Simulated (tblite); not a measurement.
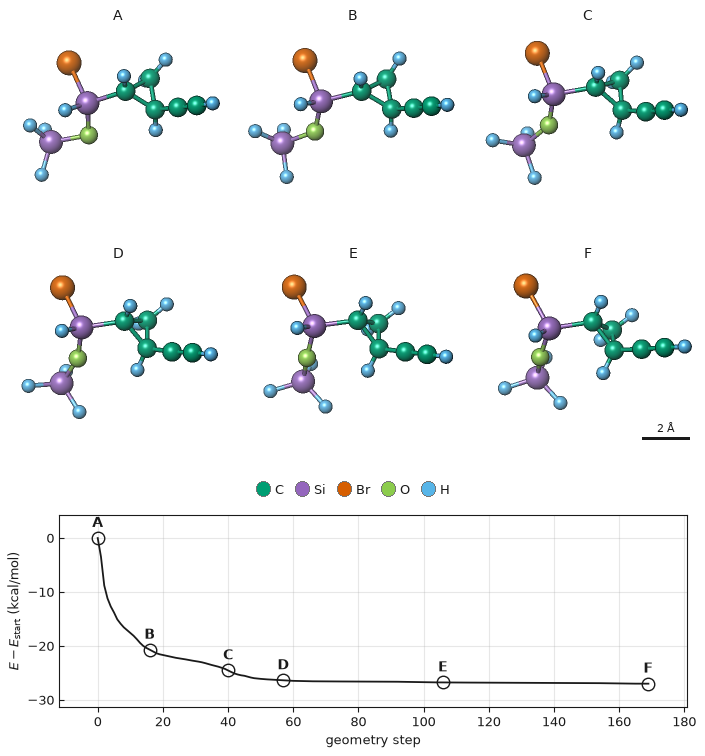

Frames of a relaxation of C5H9BrOSi2, marked on the history of the run. Style: ball-and-stick. Shown at a tilt.

Level of theory: GFN2-xTB geometry optimisation, gas phase in tblite 0.8.0. 

### Describe the path.

The largest move after the best rigid fit is that of an H atom, 2.11 Å. By element the largest moves are H 2.11 Å, Br 1.39 Å, O 1.23 Å, Si 0.90 Å, C 0.73 Å. Some distances before and after: Br–Si 3.464 → 4.228 Å, Si–Si 2.730 → 3.183 Å, O–Si 1.718 → 1.630 Å, O–Si 1.685 → 1.607 Å. Among the angles between lasting bonds that change: Si–O–Si 106.7° → 159.0°, O–Si–H 114.4° → 104.0°, H–Si–H 106.5° → 114.4°. Among other motions, torsion angles change about O–Si by about 120°, O–Si by about 115°, C–Si by about 35°. The energy falls by 27.0 kcal/mol in 169 geometry steps. The run took 3.3 s on 1 thread of Arm Neoverse N1, with other jobs on the host. From step 0 to 16: an H atom moves most (0.55 Å), energy −20.7 kcal/mol. From step 16 to 40: an H atom moves most (0.55 Å), energy −3.83 kcal/mol. From step 40 to 57: an H atom moves most (0.66 Å), energy −1.83 kcal/mol. From step 57 to 106: an H atom moves most (0.53 Å), energy −0.39 kcal/mol. From step 106 to 169: an H atom moves most (0.51 Å), energy −0.23 kcal/mol.

```tsv
step	E − E(0), kcal/mol
0	0.00
1	-3.48
2	-8.78
3	-11.17
4	-12.68
5	-13.79
6	-15.06
7	-15.85
8	-16.54
9	-17.05
10	-17.57
18	-21.34
27	-22.48
35	-23.52
43	-25.28
52	-26.18
60	-26.45
69	-26.55
77	-26.58
85	-26.59
94	-26.64
102	-26.73
110	-26.76
119	-26.79
127	-26.80
136	-26.84
144	-26.86
152	-26.87
161	-26.95
169	-26.98
```
